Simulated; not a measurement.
CH₈BNO: several calculations on one system

### Relaxation

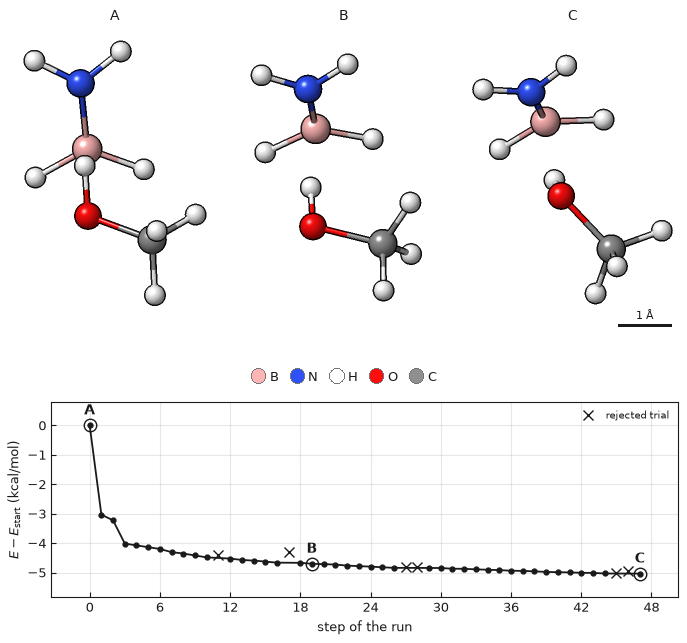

Frames of a relaxation of CH8BNO, marked on the history of the run. The picture is a ball-and-stick view, seen from a free direction.

The run was meant to prepare an end point of a later path (reaction) calculation, from a guessed geometry; whether the relaxed structure still is that end point isn't judged here.

The calculation used RHF/6-31G* in the program. Set-up: no spin polarisation; force threshold 0.03 eV/Å; at most 50 steps.

Question: What happens along the run?

Answer: The atom that moves furthest after the best rigid fit is an H atom (1.90 Å). Largest moves by element: H 1.90 Å, O 0.99 Å, B 0.80 Å, C 0.42 Å, N 0.25 Å. Among the contacts that change: B–N 1.473 → 1.394 Å, H–O 0.971 → 0.948 Å, B–H 1.185 → 1.191 Å. After 41 accepted moves (47 points after the start) the energy has fallen by 5.04 kcal/mol. The largest force component goes from 2.3 to 0.0076 eV/Å. The line search rejected the trial steps at points 11, 17, 27, 28, 45, 46 of the run, counted from 0. The forces were under the threshold at step 23 (counted from 0), but the run went on from there. The run took 60 s on 1 thread of Arm Neoverse V2, on a shared host, peak memory 0.15 GiB. From step 0 to 19: an H atom moves most (1.05 Å), energy −4.70 kcal/mol. From step 19 to 47: an H atom moves most (1.10 Å), energy −0.33 kcal/mol.

Limits of the set-up: the start holds two separate molecules, 2.3 Å apart at their closest, whose relative position is a soft coordinate and is computed without a dispersion correction; Hartree-Fock leaves out electron correlation.

### Relaxation

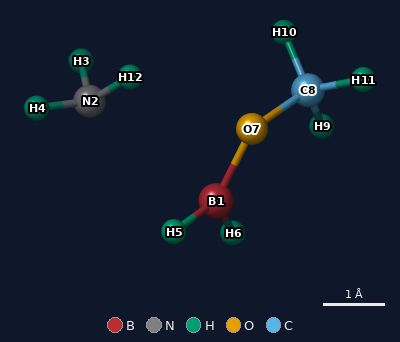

This is the input geometry for a relaxation of CH8BNO. Style: ball-and-stick. Shown at a tilt.

The run was meant to prepare an end point of a later path (reaction) calculation, from a guessed geometry; whether the relaxed structure still is that end point isn't judged here.

Level of theory: RHF/6-31G*.

Input
```yaml
crystal:
  periodic: [false, false, false]
  atoms:
    - { symbol: B, position_ang: [-0.09304, 0.519027, -0.385834] }
    - { symbol: "N", position_ang: [0.005118, -0.094518, 2.291114] }
    - { symbol: H, position_ang: [-0.681507, -0.096233, 3.023424] }
    - { symbol: H, position_ang: [0.840083, -0.514886, 2.65483] }
    - { symbol: H, position_ang: [1.017964, 0.113838, -0.49467] }
    - { symbol: H, position_ang: [-1.038783, -0.097434, -0.769276] }
    - { symbol: O, position_ang: [-0.24168, 1.799239, 0.092479] }
    - { symbol: C, position_ang: [-1.497258, 2.4206, 0.164379] }
    - { symbol: H, position_ang: [-2.273487, 1.802803, -0.269932] }
    - { symbol: H, position_ang: [-1.745703, 2.620766, 1.200918] }
    - { symbol: H, position_ang: [-1.452312, 3.362108, -0.368734] }
    - { symbol: H, position_ang: [0.222104, 0.880289, 2.057502] }
basis:
  gaussian: { orbitals: "6-31G*" }
hamiltonian:
  xc: hf
relax:
  f_tol: 0.03
  max_steps: 50
```

Command:
```bash
dft run input.yaml --threads 1 --pin off --max-ram 2048MiB --backend cpu --events-out ev --progress --plain --runs-dir out
```

Q: Where does the relaxation end?

A: The largest moves after the best rigid fit, 0.77 Å, are those of H3 and H4. By element the largest moves are H 0.77 Å, B 0.58 Å, N 0.48 Å, C 0.07 Å, O 0.07 Å. Near-neighbour distances that change, for instance: B1–N2 2.748 → 1.756 Å, B1–O7 1.375 → 1.414 Å, N2–H12 1.026 → 1.005 Å, B1–H5 1.188 → 1.207 Å. Among the angles between lasting bonds that change: H5–B1–H6 122.4° → 115.5°, H6–B1–O7 120.5° → 116.8°, H5–B1–O7 116.8° → 113.6°. Among other motions, groups turn about O7–C8 by about 45°. Over 19 accepted moves (24 points after the start) the energy falls by 0.263 eV. Largest force component: 1.1 eV/Å at the start, 0.014 eV/Å at the end. The line search rejected the trial steps at points 7, 12, 17, 19, 23 of the run, counted from 0. The run took 34 s on 1 thread of Arm Neoverse V2, on a shared host, peak memory 0.14 GiB.

History of the run:

| step | E − E(0), eV | largest force component, eV/Å | note |
| --- | --- | --- | --- |
| 0 | 0.0000 | 1.0743 |  |
| 1 | -0.0655 | 0.6853 |  |
| 2 | -0.0667 | 1.2036 |  |
| 3 | -0.0779 | 0.9629 |  |
| 4 | -0.1074 | 0.5335 |  |
| 5 | -0.1249 | 0.2285 |  |
| 6 | -0.1322 | 0.1640 |  |
| 7 | -0.1294 | 0.5892 | rejected |
| 8 | -0.1407 | 0.1154 |  |
| 9 | -0.1484 | 0.1161 |  |
| 10 | -0.1597 | 0.2477 |  |
| 11 | -0.1993 | 0.5310 |  |
| 12 | -0.1100 | 2.0062 | rejected |
| 13 | -0.2220 | 0.2853 |  |
| 14 | -0.2395 | 0.2039 |  |
| 15 | -0.2510 | 0.1027 |  |
| 16 | -0.2574 | 0.1062 |  |
| 17 | -0.2545 | 0.1958 | rejected |
| 18 | -0.2597 | 0.1868 |  |
| 19 | -0.2572 | 0.3778 | rejected |
| 20 | -0.2608 | 0.1077 |  |
| 21 | -0.2621 | 0.1236 |  |
| 22 | -0.2627 | 0.0697 |  |
| 23 | -0.2623 | 0.1053 | rejected |
| 24 | -0.2631 | 0.0141 |  |

Final geometry:

```xyz
12

B    -0.0649    0.4663    0.1869
N     0.1271    0.1763    1.9081
H    -0.7085    0.3832    2.4255
H     0.3809   -0.7780    2.0912
H     1.0032    0.0940   -0.2342
H    -1.0092   -0.2443   -0.0853
O    -0.2624    1.8619    0.0737
C    -1.5474    2.3784    0.1319
H    -2.2155    1.8858   -0.5707
H    -1.9900    2.2849    1.1274
H    -1.5112    3.4352   -0.1099
H     0.8593    0.7720    2.2517
```

The end point in the same view:

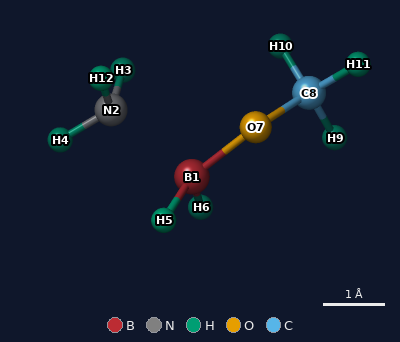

Limits of the set-up: the start holds two separate molecules, 2.2 Å apart at their closest, whose relative position is a soft coordinate and is computed without a dispersion correction; Hartree-Fock leaves out electron correlation.

### Path

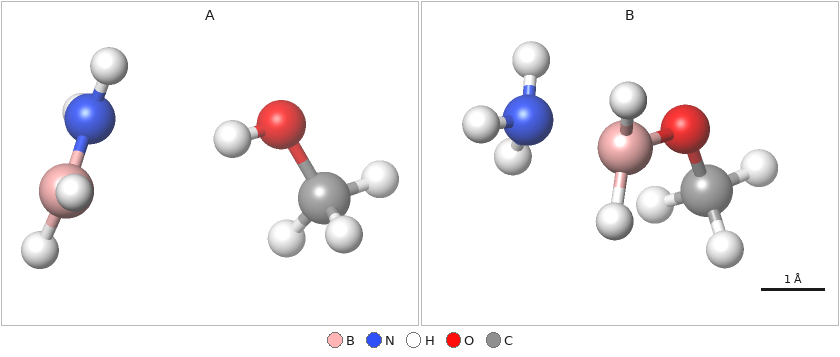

The two relaxed end points of a path for CH₈BNO, made up at the start of BNH4 and CH4O. The picture is a ball-and-stick view, seen at a tilt.

The calculation used RHF/6-31G*.

Set-up: 5 movable images; climbing image; force threshold 0.03 eV/Å; iteration limit 60.

Start:
```xyz
12

B     0.1905   -1.1389    0.3987
N     0.3588   -0.3797    1.5556
H    -0.3333   -0.3120    2.2698
H     1.2275    0.0371    1.8111
H     1.0925   -1.2310   -0.3738
H    -0.8588   -1.6657    0.1956
O    -0.6540    2.6955    1.2702
C    -1.6811    3.1238    0.4239
H    -1.3757    3.1280   -0.6203
H    -2.5736    2.5088    0.5204
H    -1.9333    4.1364    0.7082
H    -0.3979    1.8134    1.0368
```

End:
```xyz
12

B    -0.0833    0.4993    0.1399
N     0.1558    0.1115    1.8357
H    -0.6642    0.2902    2.3874
H     0.4115   -0.8521    1.9571
H     0.9713    0.1497   -0.3316
H    -1.0373   -0.1930   -0.1455
O    -0.2792    1.8994    0.1117
C    -1.5604    2.4140    0.2354
H    -2.2495    1.9634   -0.4749
H    -1.9751    2.2649    1.2361
H    -1.5274    3.4828    0.0531
H     0.8995    0.6854    2.1919
```

**What barrier does the band find between them, and by what path?**

The highest point, image 4, lies 27.1 kcal/mol above the start and 35.1 kcal/mol above the end; the end is at −8.0 kcal/mol relative to the start. Breaking: O7–H12 (0.95 → 1.18 at the top → 2.68 Å). Forming: B1–O7 (4.02 → 1.60 at the top → 1.41 Å), N2–H12 (2.38 → 1.32 at the top → 1.00 Å). The band converged in 29 iterations. The largest component of the band force went from 22 to 0.03 eV/Å. The climbing image converged on the top of the path. Its vibrational analysis gives one imaginary mode (1840i cm⁻¹), as a transition state must have.

Energies of the converged images:

| image | path (Å) | E (kcal/mol) |
| --- | --- | --- |
| 0 | 0.00 | 0.0 |
| 1 | 1.06 | 0.1 |
| 2 | 2.12 | 1.2 |
| 3 | 3.18 | 4.5 |
| 4 | 4.24 | 27.1 |
| 5 | 5.52 | -6.7 |
| 6 | 6.80 | -8.0 |

The geometry at the top of the path:

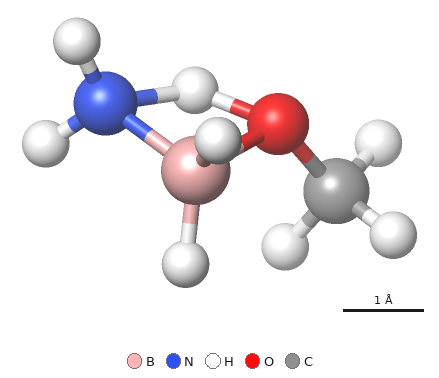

Limits of the set-up: the start holds two separate molecules, 2.4 Å apart at their closest, whose relative position is a soft coordinate and is computed without a dispersion correction; Hartree-Fock leaves out electron correlation.
